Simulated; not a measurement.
# Gaps and forces of random rutile alloy of SiO2 and TiO2 (480 atoms) up the ladder of functionals, part 3 of 4

Aim: see how levels and forces of random rutile alloy of SiO2 and TiO2 (480 atoms) change from semilocal to hybrid functionals, and at what cost.

Kohn-Sham DFT, PBE, PAW (set soft_2), plane waves.

The cell: 133 Si, 320 O and 27 Ti. The host structure and its lattice constant were typed by rule, without a check against the phase diagram. Only the Γ point is sampled, in a cell whose shortest periodic width is 14 Å.

So far. Step 7 (Functional PBE0): Forces differ from the reference by 82 meV/Å r.m.s., 5.5 % of their size; the pressure by -11 GPa and the gap by +2.7 eV. It took 3 min and 22 cycles; the reference's time can't be set against it, since the two runs asked for unlike analyses. Step 8 (Functional PBEsol): Forces differ from the reference by 54 meV/Å r.m.s., 3.6 % of their size; the pressure by -7.1 GPa and the gap by -0.074 eV.

## (9) Functional B3LYP

B3LYP mixes in a fifth of exact exchange at all ranges, with LYP correlation.

This step: Kohn-Sham DFT, B3LYP, PAW (set soft_2), plane waves.

input.yaml reads:

```yaml
crystal:
  lattice:
    - [16.996, 0.0, 0.0]
    - [0.0, 16.996, 0.0]
    - [0.0, 0.0, 13.573]
  atoms:
    [... the 480 atom lines of step 2 ...]
kpoints:
  mp_grid: { grid: [1, 1, 1] }
hamiltonian:
  xc: b3lyp
scf:
  occupations: { method: fixed }
output:
  forces: true
  stress: true
  populations: true
  dos:
    method: { smearing: { sigma: 0.08 } }
    de: 0.1
    projected: { site_lists: { O: [O], Si: [Si], Ti: [Ti] } }
  eigenvalues: true
```

The run is started by

```
dft run input.yaml --threads 32 --pin off --max-ram 143360MiB --backend cuda --events-out ev --progress --plain --runs-dir out
```

Numbers of over 12 decimals in the logs are rounded to 6 here.

The log of the run:

```text
[...]
Crystal: 480 atoms, lattice volume = 3920.751 Å³
Basis set: ecut = 420 eV, 76613 PW (Γ), exchange–correlation on 240×240×192 points (8 copies of the dense FFT grid, shifted against one another)
Bands: 1868, of which v1, the nominal top of the filled ones, is band 1388 counted from 1 (1387 counted from 0)
Symmetry: 1 space group operations
[...]
k-points: 1
[...]
SCF iter   1: F=—  HF=-335258.293867 eV  |F-HF|=—  |Δ(HF+E_count)|=         —  Δρ=2.22e-2  dr2=1.30e1  ethr=1.77e-3  ⟨swp⟩=13.0  Hψ=9344  notcnv=0
[...]
SCF iter   2: F=—  HF=-335255.218491 eV  |F-HF|=—  |Δ(HF+E_count)|=    3.08e0  Δρ=1.00e-2  dr2=4.13e0  ethr=4.67e-4  ⟨swp⟩=5.0  Hψ=5768  notcnv=0
[...]
SCF iter   7: F=-335254.275876 eV  HF=-335254.276175 eV  |F-HF|=2.99e-4  |Δ(HF+E_count)|=   4.03e-4  Δρ=9.55e-5  dr2=4.17e-4  ethr=3.21e-8  ⟨swp⟩=4.0  Hψ=5495  notcnv=0
SCF 1 stopped early in 7 iterations: F = -335254.275876 eV  dr2 = 4.17e-4
[...]
Frozen-core exchange: fock
SCF iter   1: F=—  HF=-335440.823999 eV  |F-HF|=—  |Δ(HF+E_count)|=         —  Δρ=1.36e-2  dr2=9.84e0  ethr=1.50e-7  ⟨swp⟩=12.0  Hψ=14108  notcnv=0  reapply=1
[...]
SCF iter   2: F=—  HF=-335438.774451 eV  |F-HF|=—  |Δ(HF+E_count)|=    2.05e0  Δρ=8.37e-3  dr2=3.92e0  ethr=1.50e-7  ⟨swp⟩=9.0  Hψ=10631  notcnv=0
[...]
SCF iter   8: F=-335438.908482 eV  HF=-335438.908492 eV  |F-HF|=9.94e-6  |Δ(HF+E_count)|=   5.71e-5  Δρ=2.10e-5  dr2=8.97e-5  ethr=1.18e-8  ⟨swp⟩=4.0  Hψ=5785  notcnv=0
SCF 2 stopped early in 8 iterations: F = -335438.908482 eV  dr2 = 8.97e-5
[...]
hybrid outer 1: dexx = +8.987e-1 eV, tail = 9.59e-4 eV
[...]
Frozen-core exchange: fock
SCF iter   1: F=—  HF=-335438.897756 eV  |F-HF|=—  |Δ(HF+E_count)|=         —  Δρ=5.62e-5  dr2=1.13e-4  ethr=1.73e-7  ⟨swp⟩=7.0  Hψ=4410  notcnv=0
[...]
SCF iter   6: F=-335438.897746 eV  HF=-335438.897746 eV  |F-HF|=3.61e-9  |Δ(HF+E_count)|=   4.27e-8  Δρ=4.62e-7  dr2=6.66e-9  ethr=2.53e-11 (applied; sched 7.25e-12)  ⟨swp⟩=3.0  Hψ=4121  notcnv=0
SCF 3 converged in 6 iterations: F = -335438.897746 eV  dr2 = 6.66e-9
[...]
Frozen-core exchange: fock
SCF iter   1: F=—  HF=-335438.897748 eV  |F-HF|=—  |Δ(HF+E_count)|=         —  Δρ=1.12e-6  dr2=3.10e-8  ethr=3.15e-11 (applied; sched 2.72e-11)  ⟨swp⟩=13.0  Hψ=7172  notcnv=0  reapply=1
SCF iter   2: F=-335438.897748 eV  HF=-335438.897748 eV  |F-HF|=2.79e-9  |Δ(HF+E_count)|=   7.68e-9  Δρ=3.47e-7  dr2=3.61e-9  ethr=4.63e-11 (applied; sched 1.03e-12)  ⟨swp⟩=2.0  Hψ=4114  notcnv=0
SCF 4 converged in 2 iterations: F = -335438.897748 eV  dr2 = 3.61e-9
[...]
Free energy (F): -335438.897748 eV
Frozen-core exchange: fock
[...]
Internal energy: -335438.897748 eV  (E = F + TS)
E sigma→0 (E₀):  -335438.897748 eV
Fermi energy:    9.140099 eV
[...]
Σ components = -335438.897748   (vs F -335438.897748, Δ=0.00e0)
--- Forces (eV/Å), atoms counted from 1 ---
[... 480 lines of forces left out ...]
  max |Σ_I F_I| component: 1.02e-4 eV/Å
--- Stress (GPa, compression-positive) ---
       10.037466      -0.136571      -0.044460
       -0.136571       9.829773      -0.083200
       -0.044461      -0.083201      11.686679
  P = ⅓ Tr σ = 10.5180 GPa (105.180 kbar)
--- Band table (eV) ---
[... left out ...]
--- Löwdin populations: 480 sites ---
  site symbol       q [e]
[... 480 lines, one an atom, left out ...]
  spilling = 0.009870 (of n_electrons = 2776.000000)
```

Run time: 3 min. Hardware: 1 × NVIDIA GB200 with 32 threads of Arm Neoverse V2, shared host; peak memory 38 GiB; 57 min of CPU time.

That memory is the host's.

Forces differ from the reference by 96 meV/Å r.m.s., 6.4 % of their size; the pressure by -4.6 GPa and the gap by +2.2 eV. It took 3 min and 23 cycles; the reference's time can't be set against it, since the two runs asked for unlike analyses.

## (10) Functional PBE0, support functions

PBE0 mixes in a quarter of exact exchange at all ranges. Besides, the program derives a nominal cutoff of 464 eV for this run, against the reference's 420 and the basis becomes support functions.

This step: Kohn-Sham DFT, PBE0, PAW (set soft_2), localised support functions (medium).

input.yaml, the sections that differ from step 9:

```yaml
hamiltonian:
  xc: pbe0
scf:
  occupations: { method: fixed }
  eigensolver: { kind: { support_functions: { accuracy: medium } } }
  max_iter: 150
output:
  forces: true
  stress: true
  populations: true
  dos:
    method: { smearing: { sigma: 0.08 } }
    de: 0.1
    projected: { site_lists: { O: [O], Si: [Si], Ti: [Ti] } }
# crystal, kpoints: as in step 9
```

The log of the run:

```text
[...]
GPU FFT provider: cuFFT
GPU libraries: cuBLAS 13.8.1, cuFFT 12.4.0, cuSOLVER 12.3.2
[...]
Crystal: 480 atoms, lattice volume = 3920.751 Å³
Basis set: ecut = 464 eV, 89015 PW (Γ), exchange–correlation on 240×240×240 points (8 copies of the dense FFT grid, shifted against one another)
Bands: 1666, of which v1, the nominal top of the filled ones, is band 1388 counted from 1 (1387 counted from 0)
Symmetry: 1 space group operations
k-points: 1
[...]
GPU buffer pool allocated for 1728000 grid points (all kernels)
[...]
Frozen-core exchange: fock
SCF iter   1: F=—  HF=-334154.410095 eV  |F-HF|=—  |Δ(HF+E_count)|=         —  Δρ=1.61e-1  dr2=1.27e3  ethr=1.00e-1
[...]
SCF iter  14: F=—  HF=-334151.099385 eV  |F-HF|=—  |Δ(HF+E_count)|=   3.98e-5  Δρ=6.13e-6  dr2=1.19e-6  ethr=9.54e-11  κ⁻¹=8.4e-6(r=8)
SCF iter  15: F=-334151.099393 eV  HF=-334151.099393 eV  |F-HF|=1.59e-7  |Δ(HF+E_count)|=   7.55e-6  Δρ=1.99e-6  dr2=2.04e-7  ethr=4.28e-11
[...]
SCF 1 converged in 15 iterations: F = -334151.175984 eV  dr2 = 2.04e-7
[...]
SCF converged after 15 iterations
[...]
Free energy (F): -334151.175984 eV
Frozen-core exchange: fock
[...]
Internal energy: -334151.175984 eV  (E = F + TS)
E sigma→0 (E₀):  -334151.175984 eV
Fermi energy:    8.694506 eV
[...]
E_exx,outside = 0.000036  (E_exx less half of what E_band holds of it)
[...]
Σ components = -334151.175984   (vs F -334151.175984, Δ=0.00e0)
--- Forces (eV/Å), atoms counted from 1 ---
[... 480 lines of forces left out ...]
  max |Σ_I F_I| component: 2.64e-3 eV/Å
--- Stress (GPa, compression-positive) ---
        4.123943      -0.147839      -0.054269
       -0.147841       3.922066      -0.075783
       -0.054268      -0.075783       4.779149
  P = ⅓ Tr σ = 4.2751 GPa (42.751 kbar)
--- Band table (eV) ---
[... left out ...]
[...]
--- Löwdin populations: 480 sites ---
  site symbol       q [e]
[... 480 lines, one an atom, left out ...]
  spilling = 0.010224 (of n_electrons = 2776.000000)
```

The job ended after 5.1 min (1 × NVIDIA GB200 with 32 threads; peak memory 8.1 GiB; 73 min of CPU time).

That memory is the host's; the program planned up to 99.7 GiB on the GPU.

Keys that differ from the reference: hamiltonian.xc = "pbe0", support_functions.accuracy = "medium" and scf.max_iter = 150.

Forces differ from the reference by 82 meV/Å r.m.s., 5.4 % of their size; the pressure by -11 GPa and the gap by +2.7 eV. It took 5.1 min and 15 cycles; the reference's time can't be set against it, since the two runs asked for unlike analyses. The two runs also began from different starting densities, which bears on cycles and time. Against plane waves with the same functional the forces differ by 1.4 meV/Å r.m.s.

## (11) All settings compared

Differences are against the plane-wave reference (Kohn-Sham DFT, PBE, PAW (set soft_2), plane waves), whose r.m.s. force component is 1.51 eV/Å. Times are for 1 × NVIDIA GB200 with 32 threads of Arm Neoverse V2, shared host. The reference's time includes grids, which some other runs skip.

| run | Δ force, r.m.s. (meV/Å) | share of r.m.s. force (%) | Δ pressure (GPa) | Δ gap (eV) | cycles | time | host memory (GiB) |
| --- | --- | --- | --- | --- | --- | --- | --- |
| reference | - | - | - | - | 10 | 7.1 s | 2.4 |
| functional HSE06 | 82.0 | 5.43 | -10.8 | 1.90 | 22 | 3.3 min | 38 |
| functional r2SCAN (500 eV) | 78.4 | 5.19 | -8.56 | 0.507 | 10 | 8.3 s | 2.9 |
| functional LDA | 97.4 | 6.45 | -14.7 | -0.149 | 10 | 5.5 s | 2.3 |
| functional HSE06, support functions | 81.9 | 5.42 | -10.8 | 1.90 | 15 | 53 s | 5.3 |
| functional PBE0 | 82.4 | 5.45 | -10.8 | 2.68 | 22 | 3 min | 39 |
| functional PBEsol | 54.2 | 3.59 | -7.13 | -0.0737 | 11 | 5.5 s | 2.6 |
| functional B3LYP | 96.5 | 6.39 | -4.61 | 2.17 | 23 | 3 min | 38 |
| functional PBE0, support functions | 82.2 | 5.45 | -10.9 | 2.68 | 15 | 5.1 min | 8.1 |

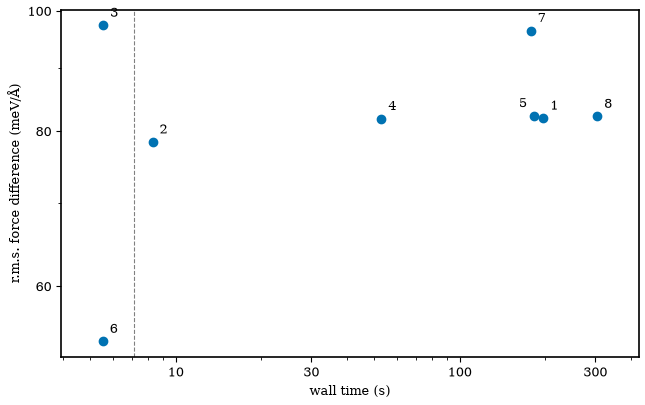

Force difference from the reference against wall time; the dashed line marks the reference's time. Points: 1 functional HSE06; 2 functional r2SCAN (500 eV); 3 functional LDA; 4 functional HSE06, support functions; 5 functional PBE0; 6 functional PBEsol; 7 functional B3LYP; 8 functional PBE0, support functions.

## (12) What the reference run shows

The comparisons rest on this run, so its electronic structure is set out here.

Length of the force by element:

| element | coordination | atoms | mean length of the force (eV/Å) | spread | least | most |
| --- | --- | --- | --- | --- | --- | --- |
| O | all | 320 | 2.40 | 1.92 | 0.168 | 6.75 |
| Si | all | 133 | 1.04 | 0.445 | 0.166 | 2.37 |
| Ti | all | 27 | 1.69 | 0.696 | 0.276 | 3.14 |

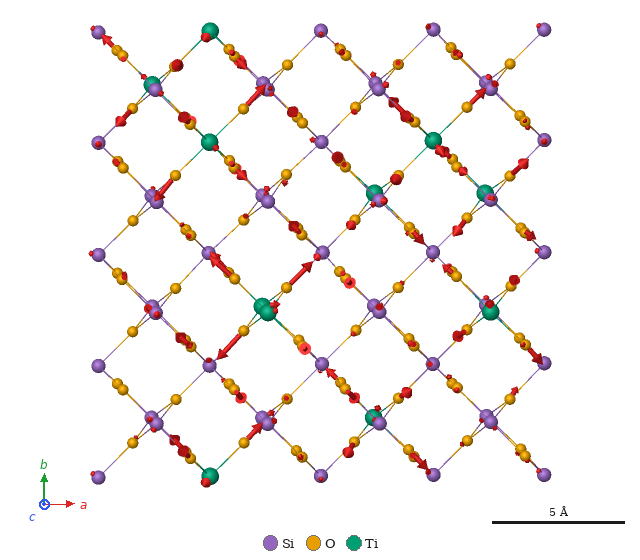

Forces as arrows; the longest in the cell is 6.75 eV/Å. Drawn is a slice 4 Å thick, seen along the normal of the ab plane.

Löwdin charges by element (they lack the spilled electrons, 0.058 e an atom on average):

| element | coordination | atoms | mean charge (e) | spread | least | most |
| --- | --- | --- | --- | --- | --- | --- |
| O | all | 320 | -0.694 | 0.0283 | -0.723 | -0.589 |
| Si | all | 133 | 1.61 | 0.0081 | 1.59 | 1.63 |
| Ti | all | 27 | 1.32 | 0.0199 | 1.27 | 1.35 |

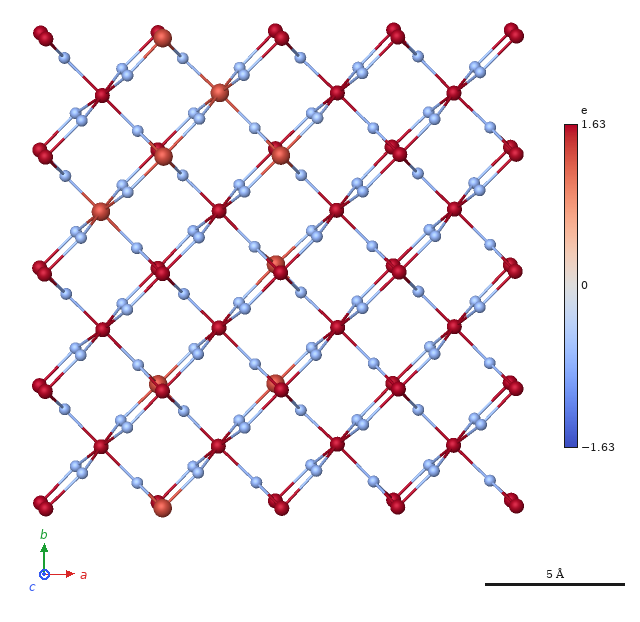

Atoms coloured by Löwdin charge. Drawn is a slice 4 Å thick, seen along the normal of the ab plane.

Charge against the make-up of the first shell:

| Ti neighbours of O | atoms | mean charge (e) |
| --- | --- | --- |
| 0 | 179 | -0.714 |
| 1 | 120 | -0.675 |
| 2 | 21 | -0.627 |

States in the cell by windows of 1 eV, zero at the Fermi level; some projections on atomic orbitals stand beside the total:

| from (eV) | to (eV) | total | O p | Ti d | Si p | O s |
| --- | --- | --- | --- | --- | --- | --- |
| -18 | -17 | 126.0 | 0.8 | 1.7 | 10.3 | 108.6 |
| -17 | -16 | 0.8 | 0.0 | 0.0 | 0.0 | 0.7 |
| -16 | -11 | 0.0 | 0.0 | 0.0 | 0.0 | 0.0 |
| -11 | -10 | 18.4 | 11.5 | 0.3 | 0.8 | 1.2 |
| -10 | -9 | 102.1 | 65.1 | 1.5 | 5.5 | 5.3 |
| -9 | -8 | 100.9 | 66.7 | 2.4 | 8.7 | 6.6 |
| -8 | -7 | 143.6 | 102.6 | 4.7 | 24.4 | 5.1 |
| -7 | -6 | 183.7 | 136.2 | 6.4 | 27.6 | 5.9 |
| -6 | -5 | 215.9 | 168.2 | 10.3 | 23.1 | 6.7 |
| -5 | -4 | 245.2 | 202.4 | 11.1 | 18.2 | 5.8 |
| -4 | -3 | 286.6 | 257.2 | 8.1 | 8.2 | 3.9 |
| -3 | -2 | 272.9 | 252.8 | 6.3 | 3.9 | 2.4 |
| -2 | -1 | 284.9 | 273.3 | 2.9 | 1.9 | 1.7 |
| -1 | 0 | 65.3 | 63.7 | 0.3 | 0.4 | 0.4 |
| 0 | 1 | 0.5 | 0.5 | 0.0 | 0.0 | 0.0 |
| 1 | 2 | 0.0 | 0.0 | 0.0 | 0.0 | 0.0 |
| 2 | 3 | 27.8 | 2.1 | 22.3 | 0.5 | 0.2 |
| 3 | 4 | 99.9 | 14.7 | 78.6 | 1.9 | 0.6 |
| 4 | 5 | 34.5 | 6.9 | 25.6 | 0.6 | 0.2 |

The curve was stored every 0.100 eV, coarse against its broadening of 0.08 eV, so these counts are rough.

With fixed occupations the program's Fermi level is the highest filled level; weight inside the gap is the broadening of levels at its edges.

Between -26 and -18 eV lie 513 more states.

The stored curve holds about 2560 of the 2776 electrons; the rest, give or take the few that broadening carries across the Fermi level, lie in deeper levels below its range.

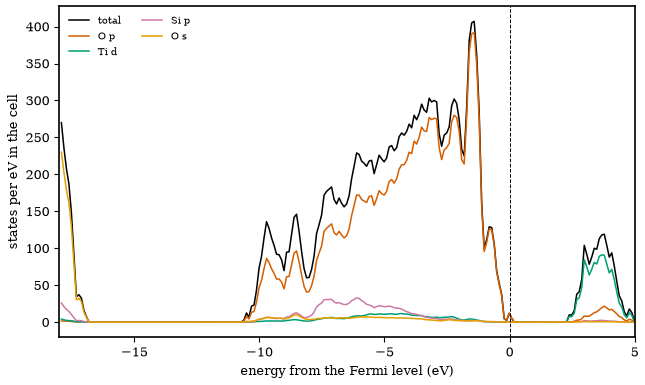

Total and projected density of states, with the broadening of the input.

Not all projections were asked for or kept, so they needn't add up to the total.

The levels nearest the highest filled one (over half full), pooled over k-points and spins:

| level less the highest filled one (eV) | occupation |
| --- | --- |
| -0.451 | 2 |
| -0.424 | 2 |
| -0.358 | 2 |
| -0.348 | 2 |
| -0.336 | 2 |
| 0 | 2 |
| 2.43 | 0 |
| 2.63 | 0 |
| 2.68 | 0 |
| 2.73 | 0 |
| 2.77 | 0 |
| 2.81 | 0 |

Mean Löwdin charges: O -0.69, Si +1.61, Ti +1.32 e (they miss 1.00 % of the electrons, so they add up to more than the cell's charge). The charge on O changes by +0.042 e for each Ti neighbour that takes the place of another kind, on average. The largest share in the top eV of filled states is O p (98 % of the projected weight), and in the lowest eV of empty states Ti d (82 % of the projected weight).

[end of part 3 of 4]

[Logs are printed without paths, hosts, clocks, repeated set-up lines and the standing remarks that a program may print on its own settings, such as how far it seeks lower states.]

[Hosts, paths, dates, database ids (printed as entryN), source tags and the programs' standing remarks are cut or masked in the printed files.]
